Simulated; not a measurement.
# Electrostatic potential of H₂S on blue phosphorene, top site

H₂S on blue phosphorene, top site between vacuum on both sides (PBE-D4, 6 × 6 k-points in the plane). The curve is the electrostatic potential energy of an electron, averaged over planes parallel to the surface; zero is the valence edge.

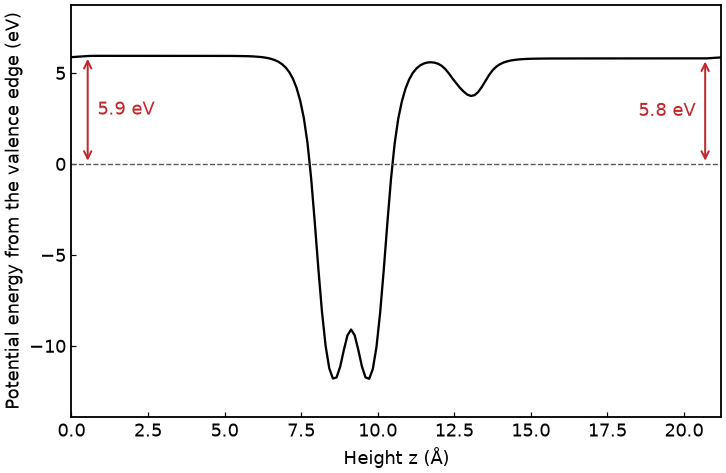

Away from the layers the potential is flat, and its height above the valence edge is the ionisation energy: 5.8 eV on the upper face and 5.9 eV on the lower one. The difference of 0.1 eV is the step that the slab's dipole makes between its two sides. Near the atoms the curve depends on how their cores are smoothed; only its flat parts count here. PBE puts the valence edge too high as a rule, so measured ionisation energies tend to be larger.

Values given without a source come from calculations.

Measured cost: 3.4 min on 4 threads of AMD EPYC 7B13 (Zen 3), shared host (SCF and DOS, PBE-D4, P18H2S, 21 atoms, k-mesh 6×6×1, cutoff 600 eV).
